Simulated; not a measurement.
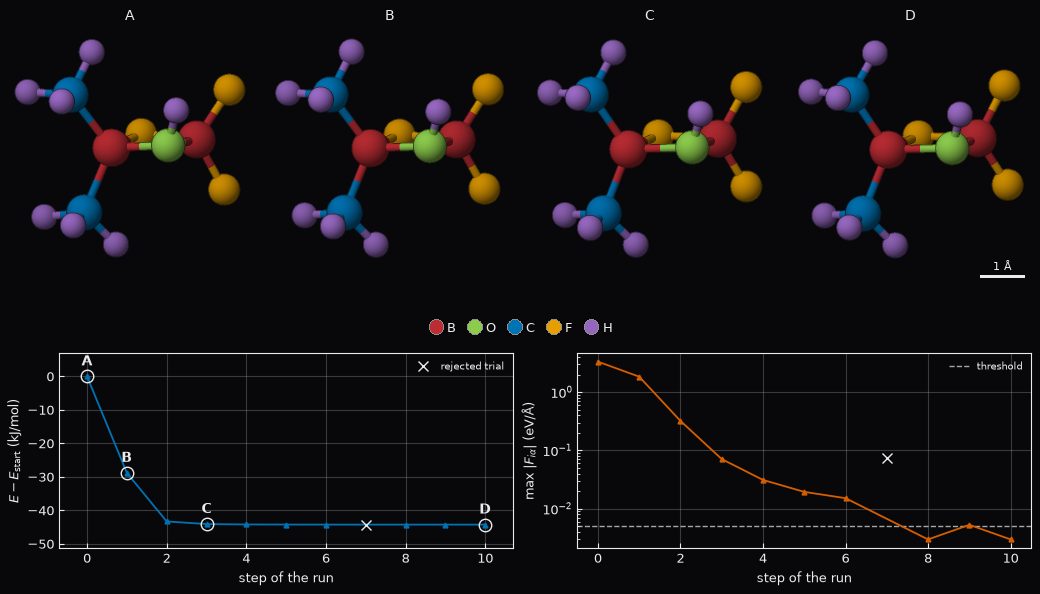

Frames of a relaxation of C2H7B2F3O (started from a transition state, displaced along its imaginary mode), marked on the history of the run. The picture is a ball-and-stick view, seen at a tilt.

Theory: RKS PBE0-D4/def2-TZVP.

Input file:
```yaml
crystal:
  periodic: [false, false, false]
  atoms:
    - {symbol: B, position_ang: [-0.167752, -0.048436, -0.140506]}
    - {symbol: O, position_ang: [0.794487, -0.438843, 0.817643]}
    - {symbol: C, position_ang: [0.129985, -0.608909, -1.607608]}
    - {symbol: C, position_ang: [-1.663912, -0.138776, 0.422370]}
    - {symbol: B, position_ang: [1.445481, 0.930764, 0.803436]}
    - {symbol: F, position_ang: [0.412941, 1.412124, -0.010058]}
    - {symbol: F, position_ang: [1.456848, 1.511133, 2.032963]}
    - {symbol: F, position_ang: [2.640017, 0.931471, 0.153128]}
    - {symbol: H, position_ang: [0.437620, -0.630533, 1.711405]}
    - {symbol: H, position_ang: [-0.060912, -1.687820, -1.614890]}
    - {symbol: H, position_ang: [-0.489248, -0.177738, -2.399040]}
    - {symbol: H, position_ang: [1.176583, -0.464741, -1.889380]}
    - {symbol: H, position_ang: [-2.440199, 0.247189, -0.240526]}
    - {symbol: H, position_ang: [-1.893303, -1.201041, 0.572819]}
    - {symbol: H, position_ang: [-1.778537, 0.364058, 1.388244]}
basis:
  gaussian: {orbitals: def2-TZVP}
hamiltonian: {xc: pbe0, dispersion: d4}
relax: {f_tol: 0.005, max_steps: 200}
```

Launched with:
```bash
dft run in.yaml --threads 4 --pin off --events-out ev --progress --plain --max-ram 41984MiB --backend cuda --devices 0, --max-vram 37GiB
```

Describe the path.

After 9 accepted moves (10 points after the start) the energy has fallen by 44.2 kJ/mol. The largest force component goes from 3.3 to 0.003 eV/Å. The line search rejected the trial step at point 7 of the run, counted from 0. F8 moves most after the best rigid fit: 0.15 Å. By element the largest moves are F 0.15 Å, H 0.13 Å, O 0.11 Å, B 0.11 Å, C 0.06 Å. Some distances before and after: B1–O2 1.413 → 1.545 Å, B1–F6 1.577 → 1.693 Å, B5–F6 1.400 → 1.489 Å, B1–C3 1.598 → 1.564 Å. Among the angles between lasting bonds that change: C3–B1–C4 118.5° → 124.0°, B1–C4–H13 115.5° → 110.9°, C4–B1–F6 111.5° → 107.8°. The run took about 13 s of wall time on a shared GPU. From step 0 to 1: H9 moves most (0.06 Å), energy −28.8 kJ/mol. From step 1 to 3: F8 moves most (0.08 Å), energy −15.3 kJ/mol. From step 3 to 10: F7 moves most (0.05 Å), energy −0.16 kJ/mol.

| step | E − E(0), kJ/mol | largest force component, eV/Å | note |
| --- | --- | --- | --- |
| 0 | 0.00 | 3.3361 |  |
| 1 | -28.80 | 1.8411 |  |
| 2 | -43.28 | 0.3203 |  |
| 3 | -44.07 | 0.0710 |  |
| 4 | -44.18 | 0.0311 |  |
| 5 | -44.21 | 0.0194 |  |
| 6 | -44.23 | 0.0151 |  |
| 7 | -44.20 | 0.0739 | rejected |
| 8 | -44.23 | 0.0030 |  |
| 9 | -44.23 | 0.0053 |  |
| 10 | -44.24 | 0.0030 |  |

Hardware used: one NVIDIA H100 GPU, with 4 threads of AMD EPYC 7R13. The host and GPU were shared with other jobs. The program was a development build.
